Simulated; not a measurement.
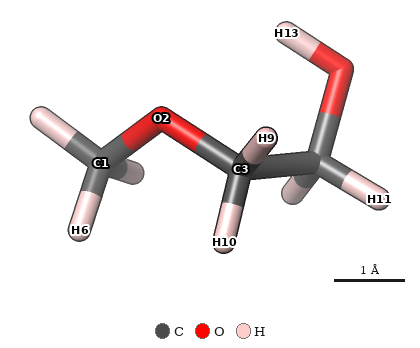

**Figure 1.** The starting structure (stick view, seen at a tilt; atoms are numbered from 1 in the order of the input).

## Run report: C$_{3}$H$_{8}$O$_{2}$, geometry relaxation

- system: C$_{3}$H$_{8}$O$_{2}$
- method: RKS PBE-D4/def2-SVP

The geometry comes from this level: GFN2-xTB. Figures and captions count atoms from 1; the log counts them from 0 in places.

Input:
```yaml
crystal:
  periodic: [false, false, false]
  atoms:
    - { symbol: C, position_ang: [1.98357, 0.11874, -0.04211] }
    - { symbol: O, position_ang: [0.81406, -0.0262, -0.81056] }
    - { symbol: C, position_ang: [-0.1481, -0.90421, -0.26394] }
    - { symbol: C, position_ang: [-0.99562, -0.22172, 0.81597] }
    - { symbol: O, position_ang: [-1.65138, 0.90739, 0.30011] }
    - { symbol: H, position_ang: [2.45798, -0.85298, 0.13789] }
    - { symbol: H, position_ang: [1.79024, 0.60044, 0.92218] }
    - { symbol: H, position_ang: [2.65539, 0.74533, -0.62541] }
    - { symbol: H, position_ang: [-0.79322, -1.18068, -1.1022] }
    - { symbol: H, position_ang: [0.32811, -1.80685, 0.14096] }
    - { symbol: H, position_ang: [-1.76716, -0.90772, 1.17162] }
    - { symbol: H, position_ang: [-0.36048, 0.06234, 1.66926] }
    - { symbol: H, position_ang: [-1.02762, 1.35456, -0.28801] }
basis:
  gaussian: { orbitals: def2-SVP }
hamiltonian:
  xc: pbe
  dispersion: d4
relax:
  f_tol: 0.03
  max_steps: 200
```

Command:
```bash
dft run input.yaml --threads 4 --pin off --max-ram 10240MiB --backend cpu --events-out ev --progress --plain --runs-dir out
```

Log:
```
The last accepted step is kept in [file] (removed where the run ends without a failure and the disk answers)
Engine: dft, x86_64-unknown-linux-gnu
Functional definition: PBE
  parameter kappa = 0.804
  parameter beta = 0.06672455060314922
  exchange = pbe_x(kappa = kappa, mu = beta*pi^2/3)
  correlation = pbe_c(beta = beta)
1224 factors; their error is unknown
mean field evaluation 1: about -7311.1530 eV, gradient 6.4e1 eV
mean field evaluation 2: about -7299.4826 eV, gradient 9.8e1 eV
mean field evaluation 4: about -7320.4309 eV, gradient 6.1e0 eV
mean field evaluation 8: about -7320.5049 eV, gradient 1.2e-1 eV
mean field evaluation 16: about -7320.4493 eV, gradient 2.6e-4 eV
mean field -7320.44926708 eV, -269.0215485863 hartree, gradient 1.6e-5 eV, S^2 0.000000; 0 other end points of the search recorded, 0 dependent functions left out
the calculation of the forces begins
reference -7320.44929789 eV, -269.0215497187 hartree; 21, 21 occupied and 89, 89 virtual orbitals, 1224 factors
relax step   1: F+E_penalty+E_count = -7320.65770180 eV  Δ(F+E_penalty+E_count) = +0.000e0 eV  max|allowed force component| = 8.049e-1 eV/Å  Δτ_max = 0.0000 Å  (29 SCF iters, accepted)
these checks for a lower state are left out or cut short: starts, cluster_reference, orbital_swaps, neighbouring_geometries, increment
1224 factors; their error is unknown
mean field -7320.51161325 eV, -269.0238397658 hartree, gradient 1.7e-5 eV, S^2 0.000000; 0 other end points of the search recorded, 0 dependent functions left out
the calculation of the forces begins
reference -7320.51164407 eV, -269.0238408985 hartree; 21, 21 occupied and 89, 89 virtual orbitals, 1224 factors
relax step   2: F+E_penalty+E_count = -7320.72019010 eV  Δ(F+E_penalty+E_count) = -6.249e-2 eV  max|allowed force component| = 2.894e-1 eV/Å  Δτ_max = 0.0611 Å  (30 SCF iters, accepted)
these checks for a lower state are left out or cut short: starts, cluster_reference, orbital_swaps, neighbouring_geometries, increment
1224 factors; their error is unknown
mean field evaluation 32: about -7320.5205 eV, gradient 1.5e-5 eV
mean field -7320.52053570 eV, -269.0241676599 hartree, gradient 1.5e-5 eV, S^2 0.000000; 0 other end points of the search recorded, 0 dependent functions left out
the calculation of the forces begins
reference -7320.52056649 eV, -269.0241687913 hartree; 21, 21 occupied and 89, 89 virtual orbitals, 1224 factors
relax step   3: F+E_penalty+E_count = -7320.72949087 eV  Δ(F+E_penalty+E_count) = -9.301e-3 eV  max|allowed force component| = 8.320e-2 eV/Å  Δτ_max = 0.0607 Å  (30 SCF iters, accepted)
these checks for a lower state are left out or cut short: starts, cluster_reference, orbital_swaps, neighbouring_geometries, increment
1224 factors; their error is unknown
mean field -7320.52148647 eV, -269.0242026002 hartree, gradient 1.9e-5 eV, S^2 0.000000; 0 other end points of the search recorded, 0 dependent functions left out
the calculation of the forces begins
reference -7320.52151722 eV, -269.0242037302 hartree; 21, 21 occupied and 89, 89 virtual orbitals, 1224 factors
relax step   4: F+E_penalty+E_count = -7320.73068442 eV  Δ(F+E_penalty+E_count) = -1.194e-3 eV  max|allowed force component| = 3.875e-2 eV/Å  Δτ_max = 0.0209 Å  (30 SCF iters, accepted)
these checks for a lower state are left out or cut short: starts, cluster_reference, orbital_swaps, neighbouring_geometries, increment
1224 factors; their error is unknown
mean field -7320.52194685 eV, -269.0242195189 hartree, gradient 1.5e-5 eV, S^2 0.000000; 0 other end points of the search recorded, 0 dependent functions left out
the calculation of the forces begins
reference -7320.52197756 eV, -269.0242206473 hartree; 21, 21 occupied and 89, 89 virtual orbitals, 1224 factors
relax step   5: F+E_penalty+E_count = -7320.73146381 eV  Δ(F+E_penalty+E_count) = -7.794e-4 eV  max|allowed force component| = 2.716e-2 eV/Å  Δτ_max = 0.0362 Å  (31 SCF iters, accepted)
1224 factors; their error is unknown
mean field evaluation 64: about -7320.5219 eV, gradient 2.0e-3 eV
```

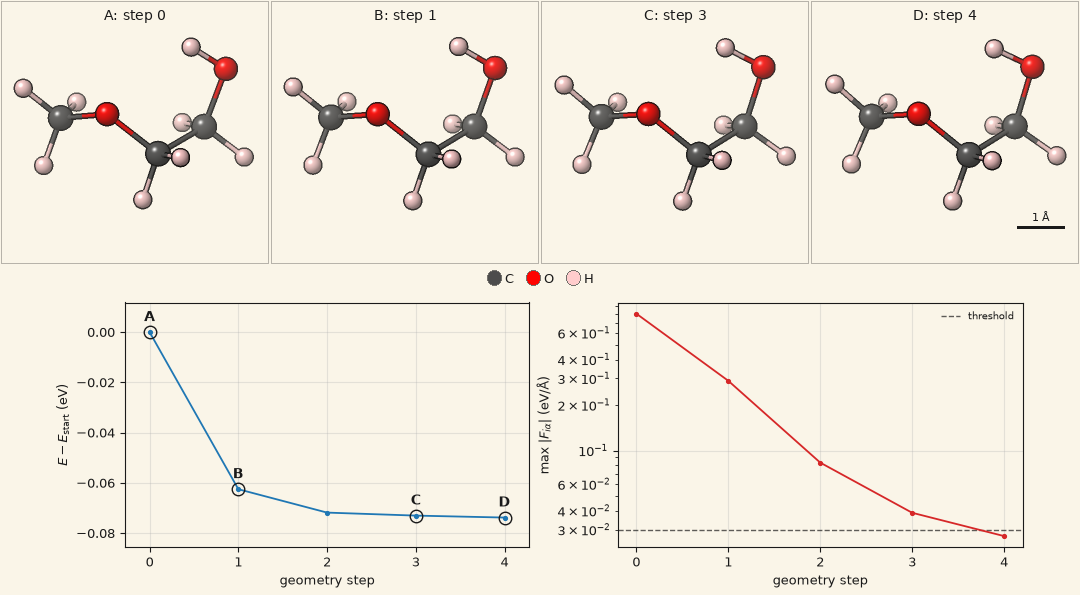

**Figure 2.** Frames of the relaxation (ball-and-stick view, seen at a tilt) above the curves, on which the letters mark them (the first geometry is step 0 here and step 1 in the log).

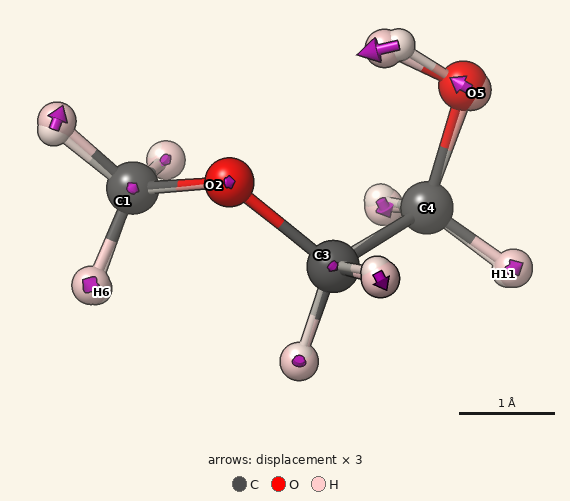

**Figure 3.** Start (faint) and end (solid) with the displacements as pink arrows, magnified 3 times (ball-and-stick view, seen at a tilt). The two geometries are laid on each other by the best rigid fit. After 4 geometry steps the energy has fallen by 0.074 eV. The largest force component goes from 0.8 to 0.027 eV/Å. The largest move after the best rigid fit is that of H13, 0.16 Å. By element the largest moves are H 0.16 Å, O 0.09 Å, C 0.04 Å. Among the contacts that change: C1–H6 1.096 → 1.117 Å, C1–H8 1.088 → 1.108 Å, O5–H13 0.967 → 0.981 Å, O2–C3 1.413 → 1.426 Å. Among the angles that change: C4–O5–H13 107.1° → 104.1°, H11–C4–H12 108.5° → 106.3°. (Atoms are counted from 1 in the order of the input.)

```
mean field -7320.52194685 eV, -269.0242195189 hartree, gradient 1.9e-5 eV, S^2 0.000000; 1 other end points of the search recorded, 0 dependent functions left out
the calculation of the forces begins
reference -7320.52197756 eV, -269.0242206473 hartree; 21, 21 occupied and 89, 89 virtual orbitals, 1224 factors
Total energy: -7320.73149451 eV, -269.0319202533 hartree
Atom 0 at     1.955678     0.143041    -0.061426 Å, force     0.021259     0.002755     0.018176 eV/Å
Atom 1 at     0.776914    -0.025740    -0.821128 Å, force    -0.027162    -0.013247    -0.002194 eV/Å
Atom 2 at    -0.166877    -0.926531    -0.245182 Å, force     0.023586    -0.016892    -0.013193 eV/Å
Atom 3 at    -1.011506    -0.215382     0.810270 Å, force    -0.004830     0.017294     0.014416 eV/Å
Atom 4 at    -1.584317     0.953801     0.268450 Å, force     0.023465     0.004784    -0.006657 eV/Å
Atom 5 at     2.494342    -0.825050     0.081266 Å, force    -0.004331     0.010020    -0.003769 eV/Å
Atom 6 at     1.771664     0.581938     0.948284 Å, force     0.000829    -0.004865    -0.010715 eV/Å
Atom 7 at     2.615851     0.832961    -0.623139 Å, force    -0.007325    -0.005003     0.004451 eV/Å
Atom 8 at    -0.821002    -1.248464    -1.082579 Å, force    -0.000205     0.001275     0.002126 eV/Å
Atom 9 at     0.339790    -1.829911     0.173764 Å, force    -0.000607     0.004569    -0.002404 eV/Å
Atom 10 at    -1.829299    -0.886671     1.151971 Å, force     0.003702     0.003036    -0.008780 eV/Å
Atom 11 at    -0.383465     0.001904     1.714260 Å, force    -0.007355    -0.002081    -0.001774 eV/Å
Atom 12 at    -0.872003     1.332543    -0.289052 Å, force    -0.021026    -0.001646     0.010318 eV/Å
Dipole moment:     0.383082    -0.219385     0.122339 e Å
```

Trajectory as extended XYZ (Å, eV, eV/Å), 5 frames, from step=1 to step=5:
```
13
Properties=species:S:1:pos:R:3:forces:R:3 step=1 energy=-7320.65770
C     1.9836    0.1187   -0.0421   -0.5563  -0.0307  -0.3185
O     0.8141   -0.0262   -0.8106   -0.1330   0.2003  -0.3267
C    -0.1481   -0.9042   -0.2639   -0.1054   0.4710   0.4473
C    -0.9956   -0.2217    0.8160    0.2537   0.3322  -0.8049
O    -1.6514    0.9074    0.3001   -0.6870   0.1023   0.0761
H     2.4580   -0.8530    0.1379    0.3526  -0.5422   0.1539
H     1.7902    0.6004    0.9222    0.0064   0.2778   0.6188
H     2.6554    0.7453   -0.6254    0.4988   0.3781  -0.2453
H    -0.7932   -1.1807   -1.1022   -0.3875  -0.2234  -0.3679
H     0.3281   -1.8069    0.1410    0.2605  -0.5792   0.1808
H    -1.7672   -0.9077    1.1716   -0.3405  -0.4712   0.2922
H    -0.3605    0.0623    1.6693    0.3658  -0.0719   0.5449
H    -1.0276    1.3546   -0.2880    0.4718   0.1569  -0.2504
13
Properties=species:S:1:pos:R:3:forces:R:3 step=2 energy=-7320.72019
C     1.9730    0.1305   -0.0512   -0.2071  -0.0332  -0.1277
O     0.7990   -0.0299   -0.8198    0.0467   0.1064  -0.1146
C    -0.1547   -0.9162   -0.2583   -0.1434   0.1652   0.1611
C    -1.0021   -0.2180    0.8081    0.1225   0.1187  -0.2894
O    -1.6368    0.9253    0.2814   -0.1951   0.0183   0.0179
H     2.4722   -0.8446    0.1318    0.1095  -0.1505   0.0437
H     1.7864    0.6107    0.9314    0.0016   0.0814   0.1852
H     2.6540    0.7738   -0.6314    0.1353   0.1125  -0.0654
H    -0.8150   -1.2126   -1.0940   -0.0822  -0.0838  -0.1192
H     0.3319   -1.8274    0.1533    0.0817  -0.1577   0.0501
H    -1.7874   -0.9106    1.1618   -0.1161  -0.1204   0.1049
H    -0.3634    0.0333    1.6868    0.0818  -0.0150   0.1799
H    -0.9714    1.3740   -0.2741    0.1647  -0.0417  -0.0266
13
Properties=species:S:1:pos:R:3:forces:R:3 step=3 energy=-7320.72949
C     1.9632    0.1384   -0.0596    0.0084  -0.0054  -0.0016
O     0.7875   -0.0300   -0.8262    0.0479   0.0440   0.0150
C    -0.1613   -0.9214   -0.2534   -0.0678  -0.0832   0.0375
C    -1.0082   -0.2174    0.8070    0.0167   0.0191  -0.0348
O    -1.6141    0.9366    0.2678    0.0216   0.0536   0.0030
H     2.4845   -0.8352    0.1133   -0.0168   0.0267  -0.0102
H     1.7790    0.6063    0.9376   -0.0022  -0.0134  -0.0242
H     2.6409    0.8023   -0.6329   -0.0237  -0.0133   0.0130
H    -0.8211   -1.2375   -1.0901    0.0279   0.0107   0.0200
H     0.3357   -1.8320    0.1651    0.0061   0.0244  -0.0187
H    -1.8117   -0.9021    1.1568    0.0191   0.0129  -0.0096
H    -0.3768    0.0147    1.7055   -0.0181  -0.0022  -0.0183
H    -0.9119    1.3656   -0.2653   -0.0190  -0.0738   0.0288
13
Properties=species:S:1:pos:R:3:forces:R:3 step=4 energy=-7320.73068
C     1.9595    0.1400   -0.0596    0.0220   0.0019   0.0120
O     0.7829   -0.0282   -0.8238    0.0272   0.0191  -0.0062
C    -0.1633   -0.9243   -0.2506   -0.0346  -0.0388   0.0095
C    -1.0084   -0.2158    0.8071   -0.0074  -0.0081   0.0289
O    -1.6036    0.9441    0.2689    0.0302   0.0113  -0.0043
H     2.4871   -0.8319    0.1022   -0.0134   0.0244  -0.0091
H     1.7752    0.5971    0.9425    0.0001  -0.0130  -0.0247
H     2.6310    0.8138   -0.6284   -0.0201  -0.0139   0.0121
H    -0.8213   -1.2420   -1.0876    0.0188   0.0049   0.0109
H     0.3385   -1.8328    0.1667   -0.0103   0.0320  -0.0092
H    -1.8166   -0.8954    1.1560    0.0134   0.0113  -0.0101
H    -0.3771    0.0107    1.7071   -0.0166  -0.0011  -0.0179
H    -0.8981    1.3532   -0.2748   -0.0093  -0.0301   0.0082
13
Properties=species:S:1:pos:R:3:forces:R:3 step=5 energy=-7320.73146
C     1.9557    0.1430   -0.0614    0.0213   0.0028   0.0182
O     0.7769   -0.0257   -0.8211   -0.0272  -0.0132  -0.0022
C    -0.1669   -0.9265   -0.2452    0.0236  -0.0169  -0.0132
C    -1.0115   -0.2154    0.8103   -0.0048   0.0173   0.0144
O    -1.5843    0.9538    0.2685    0.0235   0.0048  -0.0067
H     2.4943   -0.8250    0.0813   -0.0043   0.0100  -0.0038
H     1.7717    0.5819    0.9483    0.0008  -0.0049  -0.0107
H     2.6159    0.8330   -0.6231   -0.0073  -0.0050   0.0045
H    -0.8210   -1.2485   -1.0826   -0.0002   0.0013   0.0021
H     0.3398   -1.8299    0.1738   -0.0006   0.0046  -0.0024
H    -1.8293   -0.8867    1.1520    0.0037   0.0030  -0.0088
H    -0.3835    0.0019    1.7143   -0.0074  -0.0021  -0.0018
H    -0.8720    1.3325   -0.2891   -0.0210  -0.0016   0.0103
```

Results in brief:

```csv
quantity,value
outcome,converged
total energy,−7320.7315 eV
mean-field energy,−7320.5220 eV
SCF solution under orbital rotations,stable
largest force (length of the vector) at the end,0.032 eV/Å
hardware,"4 threads of Intel Xeon (Sapphire Rapids), 16 GiB of memory available, shared host"
wall time,5.9 s (CPU time 18 s)
peak memory,0.16 GiB
```
